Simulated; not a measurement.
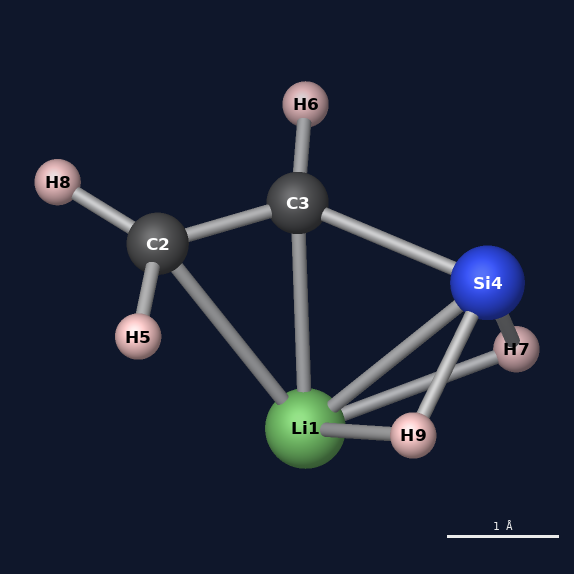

Numbered structure. The computed structure is the end point of a PBE-D4/def2-SVP optimisation. No frequency run is at hand to confirm it as a minimum.

List the bonds and their lengths.

```
   bond  length (Å)
 Li1–C2       2.337
 Li1–C3       2.121
Li1–Si4       2.411
 Li1–H7       2.055
 Li1–H9       1.872
  C2–C3       1.365
  C2–H5       1.112
  C2–H8       1.105
 C3–Si4       1.952
  C3–H6       1.110
 Si4–H7       1.582
 Si4–H9       1.593
```

Timing: the run behind this (9 atoms in its input) took 39 s of wall time on 2 threads of Arm Neoverse V1. The host was shared, so the time is rough. The program was a development build.
